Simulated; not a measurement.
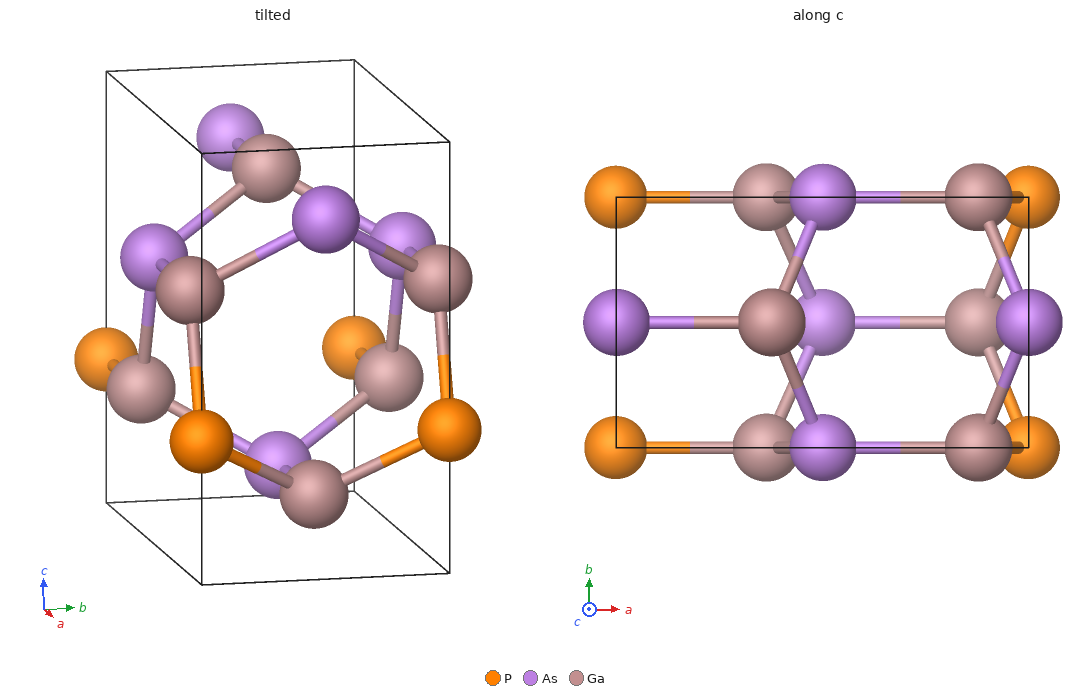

Shown here is a ball-and-stick view of the crystal, taken slightly off an axis and along the c axis. The outline marks the conventional unit cell.

Ga4As3P, space group Pm (No. 6), a = 6.522 Å, b = 3.957 Å, c = 6.848 Å, α = 90.00°, β = 90.00°, γ = 90.00°. Origin of the cell: a structure type filled with these elements by a generator (whether the compound takes this form wasn't checked). Earlier steps of the study may have refined or changed the cell and positions. An electronic-structure calculation with the program was run on it.

This one geometry was computed with an electronic-structure code (DFT, plane waves, PAW) at five levels of theory: PBE0, HSE06, PBE with spin-orbit coupling, r2SCAN and PBE. It was relaxed beforehand with r2SCAN.

### Which level gives the highest pressure at this volume, and what does that say about its equilibrium volume?

Highest: PBE with spin-orbit coupling (2.7 GPa) and PBE (2.7 GPa), which points to the largest equilibrium volume. Lowest, with the smallest volume: PBE0 (0.3 GPa) and r2SCAN (0.0 GPa). Levels within 0.5 GPa of each other can't be told apart.

### How does the band gap change with the level of theory?

PBE with spin-orbit coupling: a gap of 0.65 eV, direct; PBE: a gap of 0.73 eV, direct; r2SCAN: a gap of 1.17 eV, direct; HSE06: a gap of 1.56 eV, direct; PBE0: a gap of 2.22 eV, direct.

### Collect the results in a table.

| level | cutoff (eV) | k-mesh of the run's cell | gap (eV) | pressure (GPa) |
| --- | --- | --- | --- | --- |
| PBE0 | 420 | 2×4×2 | 2.22 | 0.3 |
| HSE06 | 420 | 2×4×2 | 1.56 | 0.5 |
| PBE with spin-orbit coupling | 420 | 4×6×4 | 0.65 | 2.7 |
| r2SCAN | 500 | 4×6×4 | 1.17 | 0.0 |
| PBE | 420 | 4×6×4 | 0.73 | 2.7 |

Gaps are taken on the k-mesh, the band path or extra points of each run.

Cost: 5 timed runs behind this (inputs of 8 atoms) needed 31 s to 2.6 min of wall time each (median 2.5 min), on 4 threads of Arm Neoverse V1. Among them: r2SCAN single point, 31 s; PBE band structure, 35 s; PBE0 single point, 2.5 min; HSE06 single point, 2.5 min. Launch command: `dft run input.yaml --threads 4 --pin off --max-ram 6451MiB --backend cpu --events-out ev --progress --plain --runs-dir out`. Each time covers all that its run computed. The hosts were shared with other jobs. The program was a development build.
